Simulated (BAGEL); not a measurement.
**BCl3F− (SMILES F[B-](Cl)(Cl)Cl) at B3LYP/def2-SVP (density fitting with qzvpp-jkfit)**

Aim: the energy change on altering one bond length of BCl3F− at B3LYP/def2-SVP (density fitting with qzvpp-jkfit), from 2 runs. 

The calculation is run with BAGEL 1.2.2.

2 further runs of the same task are left out: 1 that didn't finish, 1 set aside as unsound or not needed.

### 1 The system as given

BCl3F− has 5 atoms, charge -1, and is taken as a singlet. SMILES: `F[B-](Cl)(Cl)Cl`. The shape is that of a GFN2-xTB optimisation.

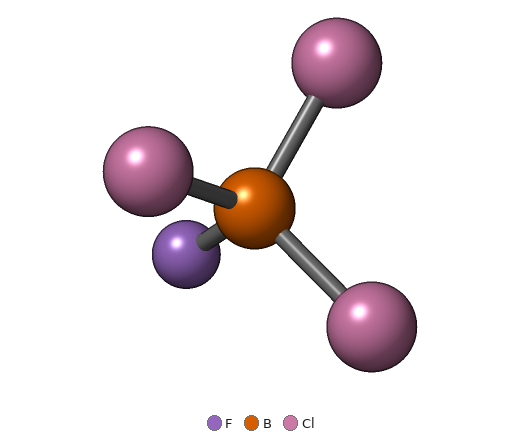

The structure, seen from a chosen angle (fluorine purple, boron orange, chlorine pink).

### 2 The energy at B3LYP/def2-SVP (density fitting with qzvpp-jkfit)

The input, dft.json:

```json
{ "bagel": [

{
  "title": "molecule",
  "basis": "svp",
  "df_basis": "qzvpp-jkfit",
  "angstrom": true,
  "geometry": [
    { "atom": "F", "xyz": [       0.869080,      -0.917170,       0.738550 ] },
    { "atom": "B", "xyz": [       0.058880,      -0.062460,       0.047650 ] },
    { "atom": "Cl", "xyz": [      -1.256120,       0.596740,       1.187520 ] },
    { "atom": "Cl", "xyz": [      -0.741290,      -0.969790,      -1.360090 ] },
    { "atom": "Cl", "xyz": [       1.069450,       1.352680,      -0.613630 ] }
  ]
},

{ "title": "ks", "xc_func": "b3lyp", "charge": -1 },

{ "title": "print", "file": "orbitals.molden", "orbitals": true }

]}
```

On the command line:

```
BAGEL_NUM_THREADS=1 BAGEL dft.json > dft.out
```

Standard output:

```text
* using 1 threads per process

  ===============================================================
  ===============================================================

  *** Geometry ***

  { "atom" : "F", "xyz" : [      1.642323,     -1.733200,      1.395657 ] },
  { "atom" : "B", "xyz" : [      0.111267,     -0.118032,      0.090045 ] },
  { "atom" : "Cl", "xyz" : [     -2.373723,      1.127675,      2.244088 ] },
  { "atom" : "Cl", "xyz" : [     -1.400835,     -1.832637,     -2.570198 ] },
  { "atom" : "Cl", "xyz" : [      2.020968,      2.556195,     -1.159593 ] },

  Number of auxiliary basis functions:      536

  Since a DF basis is specified, we compute 2- and 3-index integrals:
    o Being stored without compression. Storage requirement is 0.029 GB

  Number of basis functions:       82
  Number of electrons      :       65

    * METHOD: MOLECULE                             0.24

  *** Kohn-Sham DFT ***

    * Removing 9580 points whose weight is below 1.00e-10
    * Grid points: 64950

  === Nuclear Repulsion ===
   332.8466766716

       - DIIS with orbital gradients will be used.

  === KS iteration (b3lyp / svp) ===
      0      -1481.64039841          0.11056424           0.39
      1      -1490.29888450          0.10892916           0.41
      2      -1498.76516247          0.07742215           0.36
      3      -1504.98244267          0.01153580           0.36
      4      -1505.01370724          0.00955238           0.36
      5      -1505.06441065          0.00221936           0.38
      6      -1505.06703546          0.00059895           0.37
      7      -1505.06723020          0.00018379           0.37
      8      -1505.06724710          0.00002465           0.36
      9      -1505.06724769          0.00000368           0.37
     10      -1505.06724770          0.00000067           0.35
     11      -1505.06724770          0.00000039           0.35
     12      -1505.06724770          0.00000005           0.37
     13      -1505.06724770          0.00000002           0.37
     14      -1505.06724770          0.00000001           0.36
    * SCF iteration converged.

    * Permanent dipole moment:
           (    0.065052,    -0.062831,     0.063357) a.u.

    * METHOD: KS                                   5.85

    * METHOD: PRINT                                0.01

  ===============================================================
```

It took 6.6 s on 1 thread of Intel Xeon Platinum 8488C (Sapphire Rapids), shared host; peak memory 0.32 GiB.

### 3 The distorted shape

The input, dft.json:

```json
{ "bagel" : [

{
  "title" : "molecule",
  "basis" : "svp",
  "df_basis" : "qzvpp-jkfit",
  "angstrom" : true,
  "geometry" : [
    { "atom" : "F", "xyz" : [       1.921094,      -1.444537,      -0.173358 ] },
    { "atom" : "B", "xyz" : [       1.110894,      -0.589827,      -0.864258 ] },
    { "atom" : "Cl", "xyz" : [      -1.256120,       0.596740,       1.187520 ] },
    { "atom" : "Cl", "xyz" : [       0.310724,      -1.497157,      -2.271998 ] },
    { "atom" : "Cl", "xyz" : [       2.121464,       0.825313,      -1.525538 ] }
  ]
},

{
  "title" : "ks",
  "xc_func" : "b3lyp",
  "charge" : -1
},

{
  "title" : "print",
  "file" : "orbitals.molden",
  "orbitals" : true
}

]}
```

On the command line:

```
BAGEL_NUM_THREADS=1 BAGEL dft.json > dft.out
```

Standard output:

```text
* using 1 threads per process

  ===============================================================
  ===============================================================

  *** Geometry ***

  { "atom" : "F", "xyz" : [      3.630342,     -2.729779,     -0.327599 ] },
  { "atom" : "B", "xyz" : [      2.099285,     -1.114611,     -1.633211 ] },
  { "atom" : "Cl", "xyz" : [     -2.373723,      1.127675,      2.244088 ] },
  { "atom" : "Cl", "xyz" : [      0.587183,     -2.829217,     -4.293454 ] },
  { "atom" : "Cl", "xyz" : [      4.008986,      1.559616,     -2.882849 ] },

  Number of auxiliary basis functions:      536

  Since a DF basis is specified, we compute 2- and 3-index integrals:
    o Being stored without compression. Storage requirement is 0.029 GB

  Number of basis functions:       82
  Number of electrons      :       65

    * METHOD: MOLECULE                             0.32

  *** Kohn-Sham DFT ***

    * Removing 8207 points whose weight is below 1.00e-10
    * Grid points: 66323

  === Nuclear Repulsion ===
   281.4598330667

       - DIIS with orbital gradients will be used.

  === KS iteration (b3lyp / svp) ===
      0      -1469.46167170          0.13111588           0.38
      1      -1371.98563702          0.08908174           0.41
      2      -1264.11738289          0.21053945           0.35
      3      -1471.96124854          0.11508473           0.36
      4      -1477.69261664          0.09788316           0.36
      5      -1479.55333234          0.09174932           0.35
      6      -1480.28652750          0.09034123           0.38
      7      -1374.92286355          0.09774732           0.36
      8      -1483.13050031          0.07818410           0.35
      9      -1485.03183010          0.06761422           0.35
     10      -1494.66426306          0.05376690           0.35
     11      -1501.55993239          0.04348588           0.35
     12      -1500.64624577          0.04008850           0.35
     13      -1418.06829202          0.16938597           0.35
     14      -1504.22595204          0.02748125           0.35
     15      -1504.74995377          0.01151766           0.35
     16      -1504.93345441          0.00753945           0.35
     17      -1504.98055979          0.00177454           0.35
     18      -1504.97712141          0.00224667           0.36
     19      -1504.98237272          0.00029190           0.36
     20      -1504.98243949          0.00005800           0.36
     21      -1504.98244115          0.00002043           0.35
     22      -1504.98244183          0.00000438           0.36
     23      -1504.98244185          0.00000148           0.36
     24      -1504.98244186          0.00000127           0.35
     25      -1504.98244186          0.00000009           0.35
     26      -1504.98244186          0.00000004           0.34
     27      -1504.98244186          0.00000001           0.35
     28      -1504.98244186          0.00000000           0.35
    * SCF iteration converged.

    * Permanent dipole moment:
           (   -1.729569,     0.766018,     1.835300) a.u.

    * METHOD: KS                                  10.64

    * METHOD: PRINT                                0.01

  ===============================================================
```

Run time: 11 s. Hardware: 1 thread of Intel Xeon Platinum 8488C (Sapphire Rapids), shared host; peak memory 0.32 GiB.

### 4 Outcome

At B3LYP/def2-SVP (density fitting with qzvpp-jkfit):

| quantity | value |
| --- | --- |
| first shape: total energy | -1505.06725 Eh |
| first shape: HOMO energy | -2.40 eV |
| first shape: LUMO energy | 8.19 eV |
| first shape: HOMO–LUMO gap (to an unbound level, set by the basis) | 10.58 eV |
| distorted shape: total energy | -1504.98244 Eh |
| distorted shape: HOMO energy | -1.09 eV |
| distorted shape: LUMO energy | 1.91 eV |
| distorted shape: HOMO–LUMO gap (to an unbound level, set by the basis) | 3.00 eV |
| energy change with the B2–Cl3 bond stretched from 1.861 to 3.350 Å | 2.308 eV |

**Reading.** With the B2–Cl3 bond stretched from 1.861 to 3.350 Å the energy rises by 2.31 eV (223 kJ/mol). The first shape isn't relaxed at this level, so the change isn't measured from a minimum.
